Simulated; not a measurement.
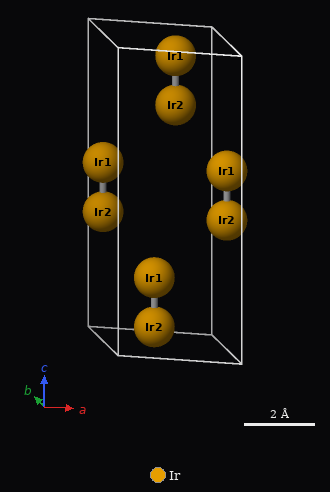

Figure 1. The structure as given in the input (ball-and-stick view of the cell 3 times as large as that of the calculation, set on its symmetry axes, seen slightly off an axis; atoms are numbered from 1 in the order of the input). Near neighbours in the crystal (not all of them lie inside the picture): Ir has 1 Ir at 1.46 Å.

**Run report: Ir, single-point calculation**

The run: single-point calculation of Ir (R-3m, 2 atoms in the cell). Method and program: DFT, PBE, plane waves, PAW.

The structure was built on a prototype by a generator; it need not be a known phase.

Input
```yaml
crystal:
  lattice:
    - [0.0, 2.6272165707, 2.6272165707]
    - [2.6272165707, 0.0, 2.6272165707]
    - [2.6272165707, 2.6272165707, 0.0]
  atoms:
    - { symbol: Ir, position: [-0.26, -0.08, -0.08] }
    - { symbol: Ir, position: [0.26, 0.08, 0.08] }
kpoints:
  mp_grid: { grid: [10, 10, 10] }
scf:
  occupations: { method: fermi_dirac, width: 0.05 }
  max_iter: 80
hamiltonian:
  xc: pbe
  pseudopotentials: { kind: paw, source: dft }
output:
  forces: true
  stress: true
  eigenvalues: true
basis:
  ecutrho_ratio: 0
```

Command:
```bash
dft run input.yaml --threads 1 --pin off --max-ram 2048MiB --backend cpu --events-out ev --progress --plain --runs-dir out
```

Output
```
Error: invalid value for `basis.ecutrho_ratio`: must be in [1, 1024]; got 0
```

Outcome

```tsv
quantity	value
outcome	refused by the program
space group (tolerance 0.01 Å)	R-3m (166)
hardware	1 thread of Arm Neoverse V1, 24 GiB of memory available, shared host
```

A setting was made wrong on purpose: a density cutoff under the waves' (`basis.ecutrho_ratio`). The density grid cannot represent the products of the waves. The program refused the input: “invalid value for `basis.ecutrho_ratio`: must be in [1, 1024]; got 0”

The run behind this (2 atoms in its input) lasted 0.04 s of wall time on one thread of Arm Neoverse V1. The machine was shared, and the program was a development build.
